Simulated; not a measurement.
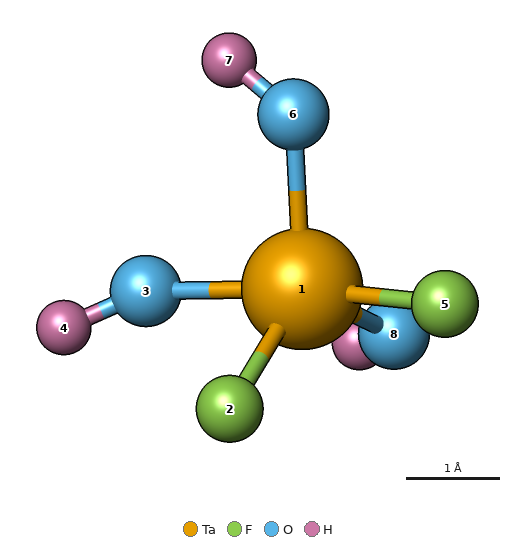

*The starting structure (ball-and-stick view, seen at a tilt; atoms are numbered from 1 in the order of the input). Sticks mark near contacts.*

Bond lengths as drawn: F–Ta 1.90 to 1.91 Å, H–O 0.97 Å and O–Ta 1.91 to 1.93 Å.

Molecular dynamics, with input and output: TaH3O3F2 (part 1 of 6)

- system: TaH3O3F2
- method: RKS PBE/def2-SVP

It belongs to a series of runs on one base structure; here: dynamics from the start. Figures and captions count atoms from 1; the log counts them from 0 in places.

Log:
```
Engine: dft, x86_64-unknown-linux-gnu
Functional definition: PBE
  parameter kappa = 0.804
  parameter beta = 0.06672455060314922
  exchange = pbe_x(kappa = kappa, mu = beta*pi^2/3)
  correlation = pbe_c(beta = beta)
1203 factors; their error is unknown
mean field evaluation 1: about -13144.3490 eV, gradient 1.1e2 eV
mean field evaluation 2: about -12905.0755 eV, gradient 3.3e2 eV
mean field evaluation 4: about -13162.1226 eV, gradient 3.4e1 eV
mean field evaluation 8: about -13164.1241 eV, gradient 3.3e-1 eV
mean field evaluation 16: about -13164.0708 eV, gradient 2.5e-3 eV
mean field -13164.07080582 eV, -483.7706791863 hartree, gradient 3.4e-5 eV, S^2 0.000000; 0 other end points of the search recorded, 0 dependent functions left out
the calculation of the forces begins
reference -13164.07087239 eV, -483.7706816327 hartree; 29, 29 occupied and 88, 88 virtual orbitals, 1203 factors
md step     0: t =     0.00 fs  T =  2000.0 K  F+E_penalty+E_count = -13164.07080582 eV  E_kin = 1.809640 eV  conserved = -13162.26116584 eV  (30 SCF iters)
these checks for a lower state are left out or cut short: starts, cluster_reference, orbital_swaps, neighbouring_geometries, increment
1203 factors; their error is unknown
mean field -13163.99513744 eV, -483.7678984246 hartree, gradient 2.0e-5 eV, S^2 0.000000; 0 other end points of the search recorded, 0 dependent functions left out
the calculation of the forces begins
reference -13163.99520404 eV, -483.7679008719 hartree; 29, 29 occupied and 88, 88 virtual orbitals, 1203 factors
md step     1: t =     0.50 fs  T =  1915.7 K  F+E_penalty+E_count = -13163.99513744 eV  E_kin = 1.733344 eV  conserved = -13162.26179349 eV  (30 SCF iters)
[... from here on the SCF iterations and repeated set-up lines of each step are left out, up to the last step ...]
md step     2: t =     1.00 fs  T =  1695.1 K  F+E_penalty+E_count = -13163.78836270 eV  E_kin = 1.533800 eV  conserved = -13162.25456250 eV  (29 SCF iters)
md step     3: t =     1.50 fs  T =  1470.2 K  F+E_penalty+E_count = -13163.57340158 eV  E_kin = 1.330311 eV  conserved = -13162.24309084 eV  (30 SCF iters)
md step     4: t =     2.00 fs  T =  1413.1 K  F+E_penalty+E_count = -13163.51976174 eV  E_kin = 1.278630 eV  conserved = -13162.24113154 eV  (30 SCF iters)
md step     5: t =     2.50 fs  T =  1552.9 K  F+E_penalty+E_count = -13163.65605007 eV  E_kin = 1.405114 eV  conserved = -13162.25093618 eV  (29 SCF iters)
md step     6: t =     3.00 fs  T =  1747.8 K  F+E_penalty+E_count = -13163.84062771 eV  E_kin = 1.581462 eV  conserved = -13162.25916528 eV  (29 SCF iters)
md step     7: t =     3.50 fs  T =  1855.6 K  F+E_penalty+E_count = -13163.93891661 eV  E_kin = 1.678988 eV  conserved = -13162.25992901 eV  (30 SCF iters)
md step     8: t =     4.00 fs  T =  1838.2 K  F+E_penalty+E_count = -13163.92008972 eV  E_kin = 1.663205 eV  conserved = -13162.25688438 eV  (30 SCF iters)
md step     9: t =     4.50 fs  T =  1728.4 K  F+E_penalty+E_count = -13163.81752393 eV  E_kin = 1.563846 eV  conserved = -13162.25367825 eV  (30 SCF iters)
md step    10: t =     5.00 fs  T =  1574.0 K  F+E_penalty+E_count = -13163.67542645 eV  E_kin = 1.424155 eV  conserved = -13162.25127108 eV  (29 SCF iters)
md step    11: t =     5.50 fs  T =  1415.9 K  F+E_penalty+E_count = -13163.53047374 eV  E_kin = 1.281178 eV  conserved = -13162.24929622 eV  (29 SCF iters)
md step    12: t =     6.00 fs  T =  1289.4 K  F+E_penalty+E_count = -13163.41413404 eV  E_kin = 1.166677 eV  conserved = -13162.24745748 eV  (29 SCF iters)
md step    13: t =     6.50 fs  T =  1225.7 K  F+E_penalty+E_count = -13163.35524322 eV  E_kin = 1.109069 eV  conserved = -13162.24617452 eV  (30 SCF iters)
md step    14: t =     7.00 fs  T =  1245.3 K  F+E_penalty+E_count = -13163.37308322 eV  E_kin = 1.126768 eV  conserved = -13162.24631522 eV  (30 SCF iters)
md step    15: t =     7.50 fs  T =  1344.3 K  F+E_penalty+E_count = -13163.46473726 eV  E_kin = 1.216371 eV  conserved = -13162.24836602 eV  (30 SCF iters)
md step    16: t =     8.00 fs  T =  1487.9 K  F+E_penalty+E_count = -13163.59831588 eV  E_kin = 1.346256 eV  conserved = -13162.25205984 eV  (30 SCF iters)
md step    17: t =     8.50 fs  T =  1614.6 K  F+E_penalty+E_count = -13163.71759643 eV  E_kin = 1.460877 eV  conserved = -13162.25671907 eV  (30 SCF iters)
md step    18: t =     9.00 fs  T =  1650.6 K  F+E_penalty+E_count = -13163.75454991 eV  E_kin = 1.493474 eV  conserved = -13162.26107608 eV  (30 SCF iters)
md step    19: t =     9.50 fs  T =  1537.5 K  F+E_penalty+E_count = -13163.65311241 eV  E_kin = 1.391184 eV  conserved = -13162.26192809 eV  (30 SCF iters)
md step    20: t =    10.00 fs  T =  1287.0 K  F+E_penalty+E_count = -13163.41942243 eV  E_kin = 1.164536 eV  conserved = -13162.25488661 eV  (33 SCF iters)
md step    21: t =    10.50 fs  T =  1030.8 K  F+E_penalty+E_count = -13163.17566046 eV  E_kin = 0.932727 eV  conserved = -13162.24293370 eV  (30 SCF iters)
md step    22: t =    11.00 fs  T =   949.7 K  F+E_penalty+E_count = -13163.09958521 eV  E_kin = 0.859265 eV  conserved = -13162.24031997 eV  (30 SCF iters)
md step    23: t =    11.50 fs  T =  1081.4 K  F+E_penalty+E_count = -13163.22885662 eV  E_kin = 0.978438 eV  conserved = -13162.25041855 eV  (30 SCF iters)
md step    24: t =    12.00 fs  T =  1279.8 K  F+E_penalty+E_count = -13163.41736825 eV  E_kin = 1.157996 eV  conserved = -13162.25937188 eV  (29 SCF iters)
md step    25: t =    12.50 fs  T =  1390.9 K  F+E_penalty+E_count = -13163.51902924 eV  E_kin = 1.258543 eV  conserved = -13162.26048614 eV  (30 SCF iters)
md step    26: t =    13.00 fs  T =  1369.3 K  F+E_penalty+E_count = -13163.49635220 eV  E_kin = 1.238938 eV  conserved = -13162.25741372 eV  (30 SCF iters)
md step    27: t =    13.50 fs  T =  1247.1 K  F+E_penalty+E_count = -13163.38238323 eV  E_kin = 1.128430 eV  conserved = -13162.25395326 eV  (30 SCF iters)
md step    28: t =    14.00 fs  T =  1076.6 K  F+E_penalty+E_count = -13163.22522896 eV  E_kin = 0.974109 eV  conserved = -13162.25112014 eV  (30 SCF iters)
md step    29: t =    14.50 fs  T =   905.9 K  F+E_penalty+E_count = -13163.06837736 eV  E_kin = 0.819702 eV  conserved = -13162.24867561 eV  (30 SCF iters)
md step    30: t =    15.00 fs  T =   778.0 K  F+E_penalty+E_count = -13162.95058286 eV  E_kin = 0.703947 eV  conserved = -13162.24663610 eV  (31 SCF iters)
md step    31: t =    15.50 fs  T =   727.2 K  F+E_penalty+E_count = -13162.90368507 eV  E_kin = 0.658012 eV  conserved = -13162.24567273 eV  (30 SCF iters)
md step    32: t =    16.00 fs  T =   768.9 K  F+E_penalty+E_count = -13162.94220492 eV  E_kin = 0.695741 eV  conserved = -13162.24646418 eV  (30 SCF iters)
md step    33: t =    16.50 fs  T =   889.2 K  F+E_penalty+E_count = -13163.05352575 eV  E_kin = 0.804544 eV  conserved = -13162.24898194 eV  (30 SCF iters)
md step    34: t =    17.00 fs  T =  1045.3 K  F+E_penalty+E_count = -13163.19847757 eV  E_kin = 0.945788 eV  conserved = -13162.25268915 eV  (30 SCF iters)
md step    35: t =    17.50 fs  T =  1174.9 K  F+E_penalty+E_count = -13163.32014449 eV  E_kin = 1.063082 eV  conserved = -13162.25706214 eV  (30 SCF iters)
md step    36: t =    18.00 fs  T =  1208.7 K  F+E_penalty+E_count = -13163.35470174 eV  E_kin = 1.093682 eV  conserved = -13162.26101998 eV  (30 SCF iters)
md step    37: t =    18.50 fs  T =  1095.6 K  F+E_penalty+E_count = -13163.25264179 eV  E_kin = 0.991345 eV  conserved = -13162.26129634 eV  (30 SCF iters)
md step    38: t =    19.00 fs  T =   857.1 K  F+E_penalty+E_count = -13163.02913499 eV  E_kin = 0.775513 eV  conserved = -13162.25362235 eV  (30 SCF iters)
md step    39: t =    19.50 fs  T =   632.9 K  F+E_penalty+E_count = -13162.81455611 eV  E_kin = 0.572634 eV  conserved = -13162.24192231 eV  (30 SCF iters)
md step    40: t =    20.00 fs  T =   597.5 K  F+E_penalty+E_count = -13162.78133528 eV  E_kin = 0.540668 eV  conserved = -13162.24066691 eV  (29 SCF iters)
md step    41: t =    20.50 fs  T =   769.2 K  F+E_penalty+E_count = -13162.94751356 eV  E_kin = 0.696031 eV  conserved = -13162.25148248 eV  (30 SCF iters)
md step    42: t =    21.00 fs  T =   989.9 K  F+E_penalty+E_count = -13163.15579882 eV  E_kin = 0.895709 eV  conserved = -13162.26009005 eV  (29 SCF iters)
md step    43: t =    21.50 fs  T =  1109.0 K  F+E_penalty+E_count = -13163.26425122 eV  E_kin = 1.003456 eV  conserved = -13162.26079506 eV  (31 SCF iters)
md step    44: t =    22.00 fs  T =  1088.3 K  F+E_penalty+E_count = -13163.24221616 eV  E_kin = 0.984690 eV  conserved = -13162.25752630 eV  (30 SCF iters)
md step    45: t =    22.50 fs  T =   965.1 K  F+E_penalty+E_count = -13163.12710346 eV  E_kin = 0.873274 eV  conserved = -13162.25382908 eV  (31 SCF iters)
md step    46: t =    23.00 fs  T =   796.9 K  F+E_penalty+E_count = -13162.97166981 eV  E_kin = 0.721048 eV  conserved = -13162.25062184 eV  (31 SCF iters)
md step    47: t =    23.50 fs  T =   638.3 K  F+E_penalty+E_count = -13162.82544590 eV  E_kin = 0.577525 eV  conserved = -13162.24792100 eV  (31 SCF iters)
md step    48: t =    24.00 fs  T =   535.8 K  F+E_penalty+E_count = -13162.73088908 eV  E_kin = 0.484783 eV  conserved = -13162.24610627 eV  (31 SCF iters)
md step    49: t =    24.50 fs  T =   519.9 K  F+E_penalty+E_count = -13162.71624704 eV  E_kin = 0.470429 eV  conserved = -13162.24581778 eV  (30 SCF iters)
md step    50: t =    25.00 fs  T =   595.4 K  F+E_penalty+E_count = -13162.78593082 eV  E_kin = 0.538740 eV  conserved = -13162.24719086 eV  (30 SCF iters)
md step    51: t =    25.50 fs  T =   739.1 K  F+E_penalty+E_count = -13162.91850221 eV  E_kin = 0.668778 eV  conserved = -13162.24972451 eV  (30 SCF iters)
md step    52: t =    26.00 fs  T =   907.6 K  F+E_penalty+E_count = -13163.07411646 eV  E_kin = 0.821188 eV  conserved = -13162.25292854 eV  (30 SCF iters)
md step    53: t =    26.50 fs  T =  1045.9 K  F+E_penalty+E_count = -13163.20291741 eV  E_kin = 0.946312 eV  conserved = -13162.25660570 eV  (30 SCF iters)
md step    54: t =    27.00 fs  T =  1095.2 K  F+E_penalty+E_count = -13163.25093060 eV  E_kin = 0.990976 eV  conserved = -13162.25995441 eV  (30 SCF iters)
md step    55: t =    27.50 fs  T =  1012.5 K  F+E_penalty+E_count = -13163.17618326 eV  E_kin = 0.916137 eV  conserved = -13162.26004621 eV  (29 SCF iters)
md step    56: t =    28.00 fs  T =   817.9 K  F+E_penalty+E_count = -13162.99309339 eV  E_kin = 0.740038 eV  conserved = -13162.25305582 eV  (29 SCF iters)
md step    57: t =    28.50 fs  T =   635.9 K  F+E_penalty+E_count = -13162.81777178 eV  E_kin = 0.575348 eV  conserved = -13162.24242419 eV  (30 SCF iters)
md step    58: t =    29.00 fs  T =   623.1 K  F+E_penalty+E_count = -13162.80486600 eV  E_kin = 0.563819 eV  conserved = -13162.24104696 eV  (30 SCF iters)
md step    59: t =    29.50 fs  T =   798.6 K  F+E_penalty+E_count = -13162.97352900 eV  E_kin = 0.722545 eV  conserved = -13162.25098424 eV  (30 SCF iters)
md step    60: t =    30.00 fs  T =  1018.7 K  F+E_penalty+E_count = -13163.18130564 eV  E_kin = 0.921764 eV  conserved = -13162.25954117 eV  (30 SCF iters)
md step    61: t =    30.50 fs  T =  1139.8 K  F+E_penalty+E_count = -13163.29205674 eV  E_kin = 1.031290 eV  conserved = -13162.26076633 eV  (30 SCF iters)
md step    62: t =    31.00 fs  T =  1120.4 K  F+E_penalty+E_count = -13163.27149180 eV  E_kin = 1.013723 eV  conserved = -13162.25776905 eV  (30 SCF iters)
md step    63: t =    31.50 fs  T =   995.7 K  F+E_penalty+E_count = -13163.15478779 eV  E_kin = 0.900890 eV  conserved = -13162.25389795 eV  (31 SCF iters)
md step    64: t =    32.00 fs  T =   825.9 K  F+E_penalty+E_count = -13162.99765756 eV  E_kin = 0.747280 eV  conserved = -13162.25037789 eV  (31 SCF iters)
md step    65: t =    32.50 fs  T =   670.0 K  F+E_penalty+E_count = -13162.85393311 eV  E_kin = 0.606254 eV  conserved = -13162.24767899 eV  (31 SCF iters)
md step    66: t =    33.00 fs  T =   573.9 K  F+E_penalty+E_count = -13162.76555821 eV  E_kin = 0.519234 eV  conserved = -13162.24632470 eV  (31 SCF iters)
md step    67: t =    33.50 fs  T =   560.6 K  F+E_penalty+E_count = -13162.75380889 eV  E_kin = 0.507274 eV  conserved = -13162.24653489 eV  (30 SCF iters)
md step    68: t =    34.00 fs  T =   627.7 K  F+E_penalty+E_count = -13162.81582571 eV  E_kin = 0.567953 eV  conserved = -13162.24787315 eV  (30 SCF iters)
md step    69: t =    34.50 fs  T =   752.8 K  F+E_penalty+E_count = -13162.93079663 eV  E_kin = 0.681120 eV  conserved = -13162.24967667 eV  (30 SCF iters)
md step    70: t =    35.00 fs  T =   904.3 K  F+E_penalty+E_count = -13163.06986173 eV  E_kin = 0.818186 eV  conserved = -13162.25167548 eV  (30 SCF iters)
md step    71: t =    35.50 fs  T =  1046.5 K  F+E_penalty+E_count = -13163.20098961 eV  E_kin = 0.946936 eV  conserved = -13162.25405337 eV  (30 SCF iters)
md step    72: t =    36.00 fs  T =  1139.4 K  F+E_penalty+E_count = -13163.28784403 eV  E_kin = 1.030996 eV  conserved = -13162.25684840 eV  (30 SCF iters)
md step    73: t =    36.50 fs  T =  1141.3 K  F+E_penalty+E_count = -13163.29157875 eV  E_kin = 1.032708 eV  conserved = -13162.25887090 eV  (30 SCF iters)
md step    74: t =    37.00 fs  T =  1031.9 K  F+E_penalty+E_count = -13163.19074999 eV  E_kin = 0.933661 eV  conserved = -13162.25708866 eV  (30 SCF iters)
md step    75: t =    37.50 fs  T =   855.5 K  F+E_penalty+E_count = -13163.02368451 eV  E_kin = 0.774077 eV  conserved = -13162.24960718 eV  (30 SCF iters)
md step    76: t =    38.00 fs  T =   733.1 K  F+E_penalty+E_count = -13162.90561517 eV  E_kin = 0.663346 eV  conserved = -13162.24226907 eV  (30 SCF iters)
md step    77: t =    38.50 fs  T =   769.2 K  F+E_penalty+E_count = -13162.94042244 eV  E_kin = 0.695986 eV  conserved = -13162.24443683 eV  (30 SCF iters)
md step    78: t =    39.00 fs  T =   933.0 K  F+E_penalty+E_count = -13163.09759209 eV  E_kin = 0.844226 eV  conserved = -13162.25336566 eV  (30 SCF iters)
md step    79: t =    39.50 fs  T =  1092.0 K  F+E_penalty+E_count = -13163.24712168 eV  E_kin = 0.988031 eV  conserved = -13162.25909020 eV  (30 SCF iters)
md step    80: t =    40.00 fs  T =  1145.0 K  F+E_penalty+E_count = -13163.29490099 eV  E_kin = 1.036057 eV  conserved = -13162.25884432 eV  (30 SCF iters)
md step    81: t =    40.50 fs  T =  1079.7 K  F+E_penalty+E_count = -13163.23238379 eV  E_kin = 0.976938 eV  conserved = -13162.25544546 eV  (30 SCF iters)
md step    82: t =    41.00 fs  T =   941.1 K  F+E_penalty+E_count = -13163.10311708 eV  E_kin = 0.851531 eV  conserved = -13162.25158648 eV  (31 SCF iters)
md step    83: t =    41.50 fs  T =   788.7 K  F+E_penalty+E_count = -13162.96229879 eV  E_kin = 0.713589 eV  conserved = -13162.24870931 eV  (31 SCF iters)
md step    84: t =    42.00 fs  T =   668.9 K  F+E_penalty+E_count = -13162.85270170 eV  E_kin = 0.605272 eV  conserved = -13162.24742951 eV  (31 SCF iters)
md step    85: t =    42.50 fs  T =   603.9 K  F+E_penalty+E_count = -13162.79397740 eV  E_kin = 0.546384 eV  conserved = -13162.24759293 eV  (31 SCF iters)
md step    86: t =    43.00 fs  T =   592.0 K  F+E_penalty+E_count = -13162.78413518 eV  E_kin = 0.535667 eV  conserved = -13162.24846797 eV  (31 SCF iters)
md step    87: t =    43.50 fs  T =   619.6 K  F+E_penalty+E_count = -13162.80991995 eV  E_kin = 0.560602 eV  conserved = -13162.24931843 eV  (30 SCF iters)
md step    88: t =    44.00 fs  T =   671.9 K  F+E_penalty+E_count = -13162.85781328 eV  E_kin = 0.607984 eV  conserved = -13162.24982952 eV  (31 SCF iters)
md step    89: t =    44.50 fs  T =   739.4 K  F+E_penalty+E_count = -13162.91916716 eV  E_kin = 0.669034 eV  conserved = -13162.25013278 eV  (32 SCF iters)
md step    90: t =    45.00 fs  T =   815.7 K  F+E_penalty+E_count = -13162.98867176 eV  E_kin = 0.738046 eV  conserved = -13162.25062541 eV  (31 SCF iters)
md step    91: t =    45.50 fs  T =   891.9 K  F+E_penalty+E_count = -13163.05876063 eV  E_kin = 0.807005 eV  conserved = -13162.25175525 eV  (32 SCF iters)
md step    92: t =    46.00 fs  T =   950.2 K  F+E_penalty+E_count = -13163.11349058 eV  E_kin = 0.859768 eV  conserved = -13162.25372232 eV  (33 SCF iters)
md step    93: t =    46.50 fs  T =   962.6 K  F+E_penalty+E_count = -13163.12686945 eV  E_kin = 0.870945 eV  conserved = -13162.25592398 eV  (32 SCF iters)
md step    94: t =    47.00 fs  T =   903.5 K  F+E_penalty+E_count = -13163.07381858 eV  E_kin = 0.817472 eV  conserved = -13162.25634645 eV  (32 SCF iters)
md step    95: t =    47.50 fs  T =   782.2 K  F+E_penalty+E_count = -13162.96026682 eV  E_kin = 0.707717 eV  conserved = -13162.25255025 eV  (31 SCF iters)
md step    96: t =    48.00 fs  T =   670.7 K  F+E_penalty+E_count = -13162.85303700 eV  E_kin = 0.606906 eV  conserved = -13162.24613068 eV  (30 SCF iters)
md step    97: t =    48.50 fs  T =   667.7 K  F+E_penalty+E_count = -13162.84855337 eV  E_kin = 0.604131 eV  conserved = -13162.24442201 eV  (31 SCF iters)
md step    98: t =    49.00 fs  T =   796.3 K  F+E_penalty+E_count = -13162.97078209 eV  E_kin = 0.720532 eV  conserved = -13162.25025059 eV  (32 SCF iters)
md step    99: t =    49.50 fs  T =   970.8 K  F+E_penalty+E_count = -13163.13499904 eV  E_kin = 0.878412 eV  conserved = -13162.25658728 eV  (32 SCF iters)
md step   100: t =    50.00 fs  T =  1087.7 K  F+E_penalty+E_count = -13163.24201137 eV  E_kin = 0.984132 eV  conserved = -13162.25787912 eV  (30 SCF iters)
md step   101: t =    50.50 fs  T =  1110.8 K  F+E_penalty+E_count = -13163.26055685 eV  E_kin = 1.005112 eV  conserved = -13162.25544489 eV  (31 SCF iters)
md step   102: t =    51.00 fs  T =  1065.5 K  F+E_penalty+E_count = -13163.21665927 eV  E_kin = 0.964073 eV  conserved = -13162.25258663 eV  (31 SCF iters)
md step   103: t =    51.50 fs  T =   991.4 K  F+E_penalty+E_count = -13163.14793501 eV  E_kin = 0.897014 eV  conserved = -13162.25092092 eV  (31 SCF iters)
md step   104: t =    52.00 fs  T =   914.6 K  F+E_penalty+E_count = -13163.07785896 eV  E_kin = 0.827549 eV  conserved = -13162.25031020 eV  (31 SCF iters)
md step   105: t =    52.50 fs  T =   846.0 K  F+E_penalty+E_count = -13163.01549872 eV  E_kin = 0.765478 eV  conserved = -13162.25002076 eV  (32 SCF iters)
md step   106: t =    53.00 fs  T =   791.0 K  F+E_penalty+E_count = -13162.96526413 eV  E_kin = 0.715700 eV  conserved = -13162.24956460 eV  (32 SCF iters)
md step   107: t =    53.50 fs  T =   757.2 K  F+E_penalty+E_count = -13162.93401980 eV  E_kin = 0.685129 eV  conserved = -13162.24889073 eV  (32 SCF iters)
md step   108: t =    54.00 fs  T =   755.7 K  F+E_penalty+E_count = -13162.93196519 eV  E_kin = 0.683730 eV  conserved = -13162.24823482 eV  (32 SCF iters)
md step   109: t =    54.50 fs  T =   797.0 K  F+E_penalty+E_count = -13162.96905953 eV  E_kin = 0.721105 eV  conserved = -13162.24795438 eV  (32 SCF iters)
md step   110: t =    55.00 fs  T =   885.3 K  F+E_penalty+E_count = -13163.04947865 eV  E_kin = 0.801026 eV  conserved = -13162.24845248 eV  (31 SCF iters)
md step   111: t =    55.50 fs  T =  1011.6 K  F+E_penalty+E_count = -13163.16549202 eV  E_kin = 0.915353 eV  conserved = -13162.25013952 eV  (30 SCF iters)
md step   112: t =    56.00 fs  T =  1147.7 K  F+E_penalty+E_count = -13163.29175740 eV  E_kin = 1.038499 eV  conserved = -13162.25325871 eV  (30 SCF iters)
md step   113: t =    56.50 fs  T =  1244.4 K  F+E_penalty+E_count = -13163.38325608 eV  E_kin = 1.125973 eV  conserved = -13162.25728336 eV  (29 SCF iters)
md step   114: t =    57.00 fs  T =  1244.8 K  F+E_penalty+E_count = -13163.38613926 eV  E_kin = 1.126295 eV  conserved = -13162.25984438 eV  (30 SCF iters)
md step   115: t =    57.50 fs  T =  1125.4 K  F+E_penalty+E_count = -13163.27514859 eV  E_kin = 1.018265 eV  conserved = -13162.25688327 eV  (30 SCF iters)
md step   116: t =    58.00 fs  T =   950.3 K  F+E_penalty+E_count = -13163.10792910 eV  E_kin = 0.859867 eV  conserved = -13162.24806189 eV  (30 SCF iters)
md step   117: t =    58.50 fs  T =   856.1 K  F+E_penalty+E_count = -13163.01726986 eV  E_kin = 0.774602 eV  conserved = -13162.24266786 eV  (30 SCF iters)
md step   118: t =    59.00 fs  T =   919.7 K  F+E_penalty+E_count = -13163.07997523 eV  E_kin = 0.832192 eV  conserved = -13162.24778325 eV  (29 SCF iters)
md step   119: t =    59.50 fs  T =  1071.4 K  F+E_penalty+E_count = -13163.22507892 eV  E_kin = 0.969417 eV  conserved = -13162.25566161 eV  (30 SCF iters)
md step   120: t =    60.00 fs  T =  1187.9 K  F+E_penalty+E_count = -13163.33306698 eV  E_kin = 1.074794 eV  conserved = -13162.25827316 eV  (30 SCF iters)
md step   121: t =    60.50 fs  T =  1209.9 K  F+E_penalty+E_count = -13163.35135609 eV  E_kin = 1.094709 eV  conserved = -13162.25664664 eV  (31 SCF iters)
md step   122: t =    61.00 fs  T =  1147.4 K  F+E_penalty+E_count = -13163.29226824 eV  E_kin = 1.038181 eV  conserved = -13162.25408721 eV  (31 SCF iters)
md step   123: t =    61.50 fs  T =  1035.3 K  F+E_penalty+E_count = -13163.18863893 eV  E_kin = 0.936719 eV  conserved = -13162.25192017 eV  (31 SCF iters)
md step   124: t =    62.00 fs  T =   907.9 K  F+E_penalty+E_count = -13163.07163991 eV  E_kin = 0.821468 eV  conserved = -13162.25017207 eV  (31 SCF iters)
md step   125: t =    62.50 fs  T =   794.8 K  F+E_penalty+E_count = -13162.96786624 eV  E_kin = 0.719153 eV  conserved = -13162.24871330 eV  (31 SCF iters)
```

The PBE/def2-SVP dynamics run behind this (9 atoms in its input) took 18 min on 4 threads of Intel Xeon Platinum 8259CL (Skylake/Cascade Lake), with a peak memory of 0.2 GiB. The command was `dft run input.yaml --threads 4 --pin off --max-ram 5120MiB --backend cpu --events-out ev --progress --plain --runs-dir out`. The host was shared with other jobs. The program was a development build.
